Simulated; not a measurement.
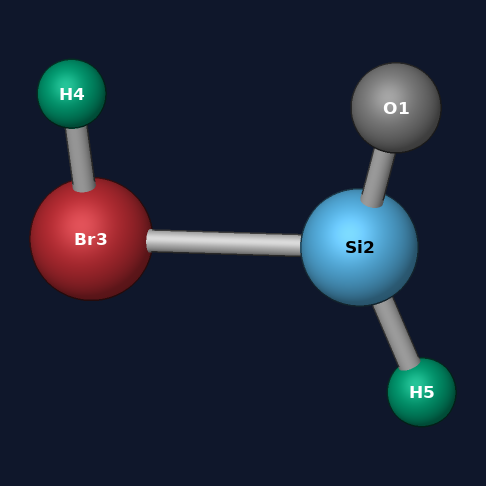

The questions are on Mulliken charges. State: charge +1, singlet. The computed structure is the end point of a PBE0-D4/def2-TZVP optimisation. No frequency run is at hand to confirm it as a minimum. Properties computed with RKS PBE0-D4/def2-TZVP.

List the Mulliken charges.

| atom | value (e) |
| --- | --- |
| O1 | −0.31 |
| Si2 | 0.64 |
| Br3 | 0.19 |
| H4 | 0.32 |
| H5 | 0.16 |

Mulliken values depend strongly on the basis set and can even reverse the polarity of a bond.

Timing: the PBE0-D4/def2-TZVP run behind this (5 atoms in its input) took 15 s of wall time on 2 threads of Arm Neoverse V2. The host was shared with other jobs. The program was a development build.
